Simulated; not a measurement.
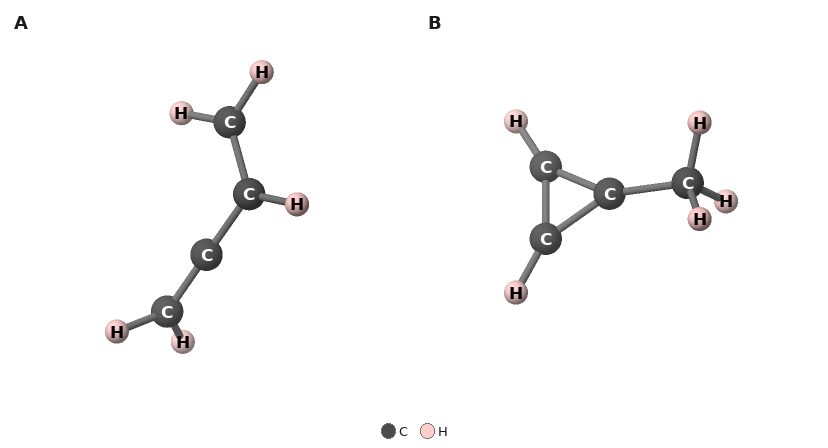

2 stationary structures of one formula. Charge +1, singlet. Geometries: PBE0-D4/def2-TZVP. Electronic energies: RHF-CCSD(T) (frozen core)/def2-TZVPP, without zero-point energy. No frequency run is at hand to confirm each as a minimum. Each is one conformer, not always the lowest.

### Which is lowest in energy, and by how much?

B is lowest; A lies 65.6 kJ/mol above it.

Give E(B) − E(A) in kJ/mol at these levels too: PBE-D4/def2-TZVPP; PBE0-D4/def2-TZVPP; B3LYP-D4/def2-TZVPP; PBE0-D4/def2-TZVP; r2SCAN-D4/def2-TZVPP; RHF-CCSD(T) (frozen core)/def2-TZVPP; ωB97M-V/def2-TZVPP.

```tsv
level	E(B) − E(A) (kJ/mol)
PBE-D4/def2-TZVPP	−56.6
PBE0-D4/def2-TZVPP	−78.4
B3LYP-D4/def2-TZVPP	−49.5
PBE0-D4/def2-TZVP	−78.5
r2SCAN-D4/def2-TZVPP	−63.8
RHF-CCSD(T) (frozen core)/def2-TZVPP	−65.6
ωB97M-V/def2-TZVPP	−73.6
```

Run times: 14 timed runs behind this (inputs of 9 atoms) took 1.9 to 54 s of wall time each (median 3.5 s), on 2 threads of Arm Neoverse V1. The hosts were shared, so the times are rough. The program was a development build.
